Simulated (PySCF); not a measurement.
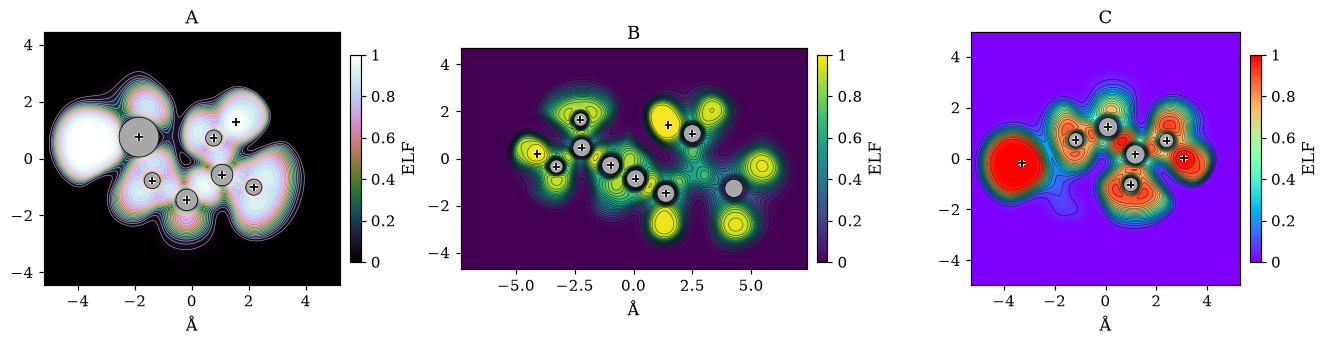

The ELF of 3 systems, each on a plane through atoms (crosses mark nuclei in the plane; grey discs cover the cores).

The calculation used PBE0/pcSseg-1, SCF density, gas phase, non-relativistic in PySCF 2.14.0.

System 1: C$_{5}$H$_{9}$BO$_{2}$S, the plane of atoms O8, C7 and O9. Geometry: GFN2-xTB.

```xyz
18

B    -2.9340   -1.2602   -0.1413
S    -1.4681   -0.2772    0.7306
C    -1.3760    1.2235   -0.2880
C    -0.0248   -1.1873    0.0186
C     1.1859   -0.4359    0.1533
C     2.1768    0.2393    0.2630
C     3.3171    1.1090    0.3776
O     3.2559    2.3069    0.2857
O     4.4475    0.4311    0.5975
H    -3.8930   -0.6156    0.1200
H    -2.9172   -2.3251    0.3792
H    -2.6489   -1.2713   -1.2954
H    -0.4049    1.6903   -0.1506
H    -2.1620    1.8864    0.0596
H    -1.5462    0.9676   -1.3295
H     0.0299   -2.1277    0.5677
H    -0.2434   -1.3902   -1.0316
H     5.1968    1.0429    0.6720
```

System 2: C$_{3}$H$_{9}$NO$_{3}$Si (SMILES CN[SiH2]OCC(=O)O), the plane of atoms O7, C6 and O8. Geometry: GFN2-xTB.

```json
{"atom": "C", "x (Å)": "2.5034", "y (Å)": "1.2205", "z (Å)": "0.4218"}
{"atom": "N", "x (Å)": "1.2170", "y (Å)": "0.5710", "z (Å)": "0.3526"}
{"atom": "Si", "x (Å)": "1.0020", "y (Å)": "-1.1237", "z (Å)": "0.2336"}
{"atom": "O", "x (Å)": "-0.5727", "y (Å)": "-1.5437", "z (Å)": "0.3063"}
{"atom": "C", "x (Å)": "-1.6236", "y (Å)": "-1.1142", "z (Å)": "-0.4738"}
{"atom": "C", "x (Å)": "-2.1789", "y (Å)": "0.2292", "z (Å)": "-0.0433"}
{"atom": "O", "x (Å)": "-1.7023", "y (Å)": "0.9649", "z (Å)": "0.7750"}
{"atom": "O", "x (Å)": "-3.3030", "y (Å)": "0.5186", "z (Å)": "-0.7091"}
{"atom": "H", "x (Å)": "3.2124", "y (Å)": "0.6634", "z (Å)": "-0.1870"}
{"atom": "H", "x (Å)": "2.4317", "y (Å)": "2.2394", "z (Å)": "0.0361"}
{"atom": "H", "x (Å)": "2.8959", "y (Å)": "1.2644", "z (Å)": "1.4435"}
{"atom": "H", "x (Å)": "0.5006", "y (Å)": "1.0877", "z (Å)": "0.8458"}
{"atom": "H", "x (Å)": "1.4539", "y (Å)": "-1.9897", "z (Å)": "1.3203"}
{"atom": "H", "x (Å)": "1.5791", "y (Å)": "-1.4873", "z (Å)": "-1.0686"}
{"atom": "H", "x (Å)": "-1.3381", "y (Å)": "-1.0210", "z (Å)": "-1.5306"}
{"atom": "H", "x (Å)": "-2.4350", "y (Å)": "-1.8500", "z (Å)": "-0.4078"}
{"atom": "H", "x (Å)": "-3.6494", "y (Å)": "1.3824", "z (Å)": "-0.4306"}
```

System 3: C$_{3}$H$_{5}$F$_{3}$O$_{3}$Si (SMILES O=C(O)CO[SiH2]C(F)(F)F), the plane of atoms C2, C4 and O5. Geometry: GFN2-xTB.

```xyz
15

O     2.4718    1.4306   -0.7923
C     1.6451    0.6469   -0.4242
O     1.0296    0.7186    0.7552
C     1.1859   -0.5457   -1.2406
O     0.1808   -1.3169   -0.6700
Si   -0.8005   -1.1682    0.5981
C    -1.7843    0.5252    0.5094
F    -3.1214    0.3695    0.4992
F    -1.4883    1.2276   -0.6093
F    -1.5239    1.3653    1.5371
H     1.2757    1.5150    1.2528
H     2.0594   -1.1841   -1.4248
H     0.8407   -0.1606   -2.2087
H    -0.2206   -1.2043    1.9332
H    -1.7545   -2.2110    0.2629
```

Match each panel to its system.

Answer. Panel A is system 3, C$_{3}$H$_{5}$F$_{3}$O$_{3}$Si: the plane holds O, C, Si and H. C–O (1.20 Å): the ELF peaks at about 0.85 between the atoms (a multiple bond). Panel B is system 1, C$_{5}$H$_{9}$BO$_{2}$S: the plane holds C, O and H. C–O (1.20 Å): the ELF peaks at about 0.85 between the atoms: a multiple bond. Panel C is system 2, C$_{3}$H$_{9}$NO$_{3}$Si: the plane holds O, C and H. C–O (1.20 Å): the ELF peaks at about 0.85 between the atoms: a short, multiple covalent bond.

Run times: 3 timed runs behind this (PBE0/pcSseg-1 NMR shielding; inputs of 15 to 18 atoms) needed 45 to 54 s of wall time each, on one thread of Arm Neoverse V1. The hosts were shared with other jobs, which can slow a run.
